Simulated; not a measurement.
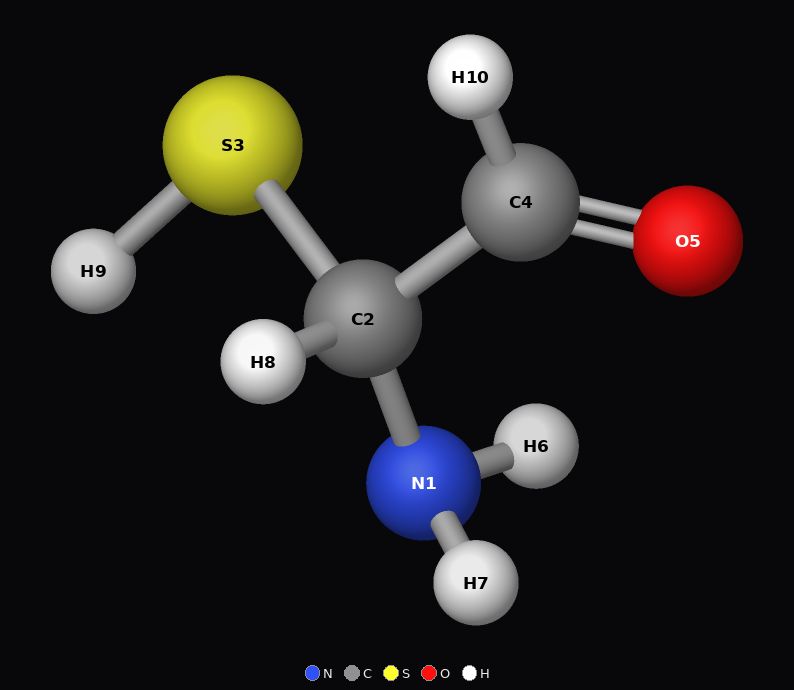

Atoms carry their numbers in the input. Computed geometry: PBE-D4/def2-SVP optimisation. No frequency run is at hand to confirm it as a minimum.

What is the geometry at C2?

Answer. C2 has 4 neighbours (N1 at 1.44, S3 at 1.86, C4 at 1.53, H8 at 1.11 Å); the arrangement is tetrahedral.

Describe the coordination of atom 3.

Answer. S3 has 2 neighbours (C2 at 1.86, H9 at 1.36 Å); the arrangement is bent.

How are the neighbours of atom 1 arranged?

Answer. N1 has 3 neighbours (C2 at 1.44, H6 at 1.03, H7 at 1.03 Å); the arrangement is trigonal pyramidal.

What is the geometry at C4?

Answer. C4 has 3 neighbours (C2 at 1.53, O5 at 1.21, H10 at 1.13 Å); the arrangement is trigonal planar.

What is the dihedral angle N1–C2–C4–O5?

Answer. 3° in size, that is syn (eclipsed).

Timing: the calculation behind this (10 atoms in its input) took 15 s on 4 threads of AMD EPYC 7B13. The host was shared with other jobs. The program was a development build.
